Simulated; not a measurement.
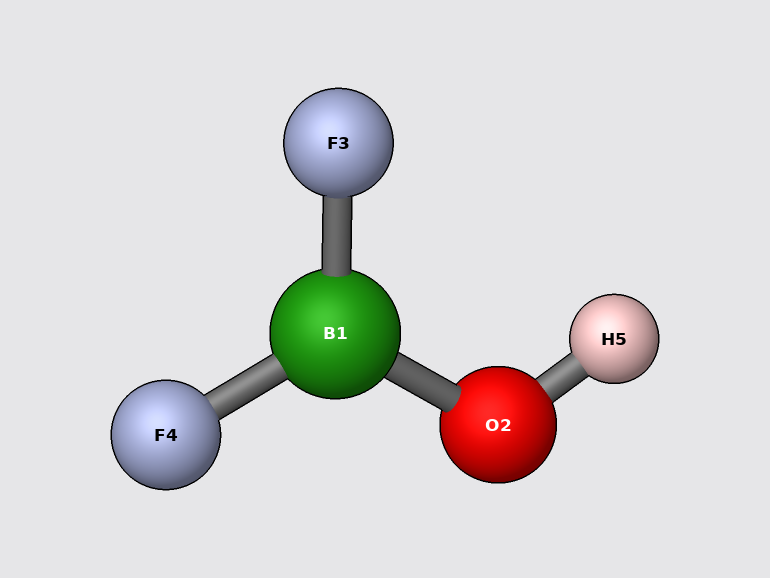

The questions are on Mulliken charges. The computed structure is the end point of a PBE0-D4/def2-TZVP optimisation. Method: RKS PBE0-D4/def2-TZVP.

List the Mulliken charges.

```tsv
atom	value (e)
B1	0.54
O2	−0.40
F3	−0.25
F4	−0.24
H5	0.34
```

Mulliken values depend strongly on the basis set and can even reverse the polarity of a bond.

The PBE0-D4/def2-TZVP vibrational analysis behind this (5 atoms in its input) needed 34 s on 4 threads of Intel Xeon at 2.5 GHz. The host was shared with other jobs. The program was a development build.
